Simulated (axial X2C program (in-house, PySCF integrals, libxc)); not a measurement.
**PtLi: relativistic diatomic calculation**

System: PtLi, single determinant with M_S = 1/2 and |Λ| = 0 (not the lowest found).
Method: PBE0, spin-free X2C-1e, Pt dyall-cv3z, Li dyall-cv3z (cores contracted) (axial X2C program (in-house, PySCF integrals, libxc)).

**Input**
```
{"zs": [78, 3], "q": 0, "bas": ["dyall-cv3z", "dyall-cv3z"], "levels": ["PBE0", "HF", "B97-3"], "cc": true, "r0": 2.56, "thr": -2.0, "nmax": 90, "npts": 10, "nst": 2, "ntry": 6}
```

The line is the task of a batch: nuclear charges, charge, bases, the levels to run, a first guess of the distance and further settings. This report covers PBE0 without spin-orbit coupling. The log is that of the reference distance 2.275 Å, started from orbitals converged before.

The run was one of a batch that the task file lists, launched with:
```bash
python <driver script> task.json out
```

**Output**
```
spin-free X2C-1e  PBE0
basis functions 219  fitting functions 1045  grid points 5085
iter        total energy     max residual
   1     -18423.360489854     6.26e-05
   2     -18423.360489862     5.80e-05
   3     -18423.360489873     2.22e-05
   4     -18423.360489875     2.52e-05
   5     -18423.360489878     5.02e-06
converged
one-electron -25375.47639159  Coulomb 7260.76968013  exact exchange -89.37712078  xc functional -273.70631362  nuclear repulsion 54.42965598
```

**The points of the curve**

| R (Å) | E (hartree) | dipole (D; origin at the first atom, positive when the second is positive) | highest filled (eV) | lowest empty (eV) |
| --- | --- | --- | --- | --- |
| 2.139 | −18423.357786 | 5.05 | −5.26 | −2.56 |
| 2.207 | −18423.359715 | 5.25 | −5.21 | −2.48 |
| 2.275 | −18423.360490 | 5.45 | −5.17 | −2.40 |
| 2.355 | −18423.360156 | 5.69 | −5.12 | −2.32 |
| 2.434 | −18423.358851 | 5.94 | −5.08 | −2.24 |

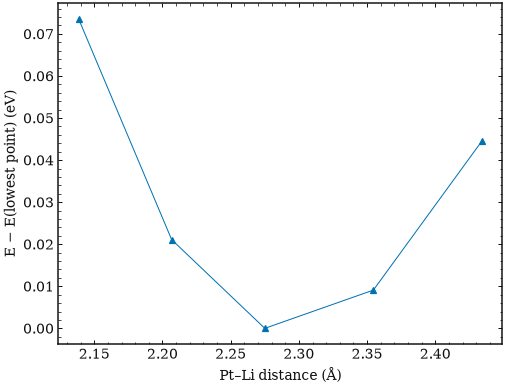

**Figure 1.** Energy at 5 bond lengths, for one set of occupations held fixed; the line joins the points. A polynomial of degree 3 through 5 points gives rₑ = 2.293 Å, ωₑ = 458.3 cm⁻¹ and Bₑ = 0.4735 cm⁻¹. The minimum lies 2.51 eV below Pt + Li, each computed as one determinant at the same level.

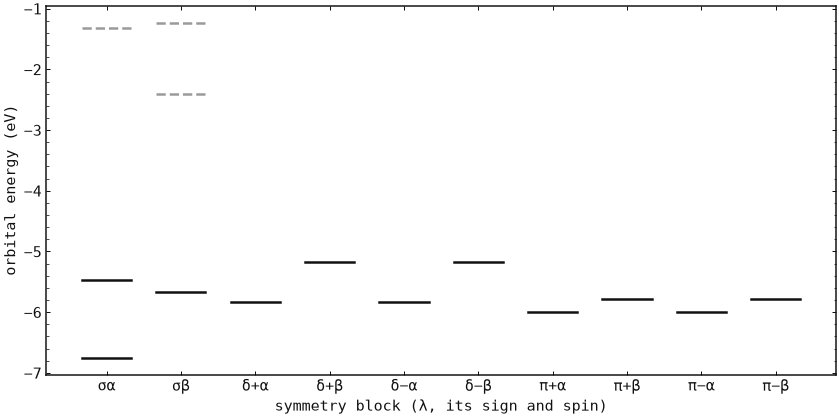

**Figure 2.** Orbital energies near the frontier at 2.27 Å, filled (solid) and empty (dashed); a label such as π−α means λ = −1 and α spin. The highest filled orbital (δ−β; 100 % Pt d) lies at −5.17 eV, the lowest empty one (σβ; 65 % Pt d, 19 % Pt s) at −2.40 eV.

**Summary**

```tsv
quantity	value
outcome	converged
bond length rₑ	2.293 Å
ωₑ	458.3 cm⁻¹
energy at the minimum	−18423.36051 hartree
depth below the fragments	2.51 eV
largest ⟨S²⟩ along the curve	0.76
hardware	1 thread of Arm Neoverse V2, 24 GiB of memory available, shared host
wall time	7.5 s
peak memory	0.73 GiB
```

**Notes**

To bear in mind: 5 of the 10 points asked for were kept.
